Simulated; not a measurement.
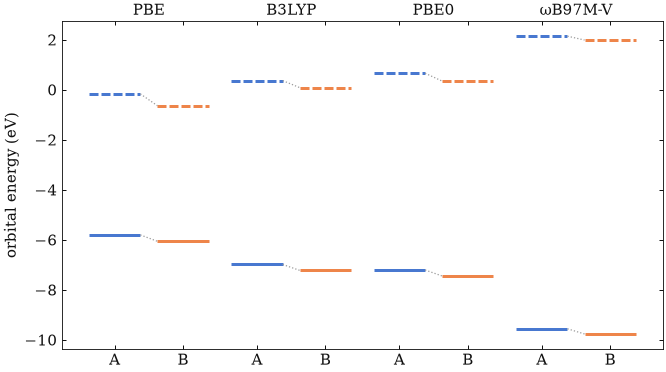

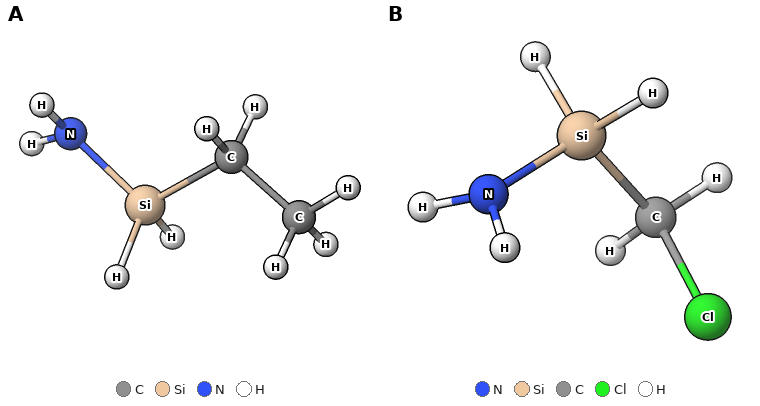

One change: A, C₂H₉NSi (SMILES CC[SiH2]N), becomes B, CH₆ClNSi (SMILES N[SiH2]CCl). CH₃ on C is replaced by Cl. HOMO (solid) and LUMO (dashed) computed in def2-TZVPP at PBE0-D4/def2-TZVP geometries, both minima by their frequencies, gas phase. Empty levels above zero depend strongly on the basis.

Q: What does the change do to HOMO and LUMO?

A: PBE: the HOMO falls by 0.26 eV, the LUMO falls by 0.47 eV, and the separation goes from 5.64 to 5.42 eV. B3LYP: the HOMO falls by 0.24 eV, the LUMO falls by 0.28 eV, and the separation goes from 7.35 to 7.31 eV. PBE0: the HOMO falls by 0.24 eV, the LUMO falls by 0.32 eV, and the separation goes from 7.87 to 7.79 eV. ωB97M-V: the HOMO falls by 0.21 eV, the LUMO falls by 0.15 eV, and the separation goes from 11.70 to 11.75 eV.

Q: Do the functionals agree on the effect?

A: They agree on the direction for both levels; the HOMO shift lies between −0.26 and −0.21 eV and the LUMO shift between −0.47 and −0.15 eV, while the separations themselves differ by up to 6.3 eV between functionals.

Note: one conformer of each flexible molecule.
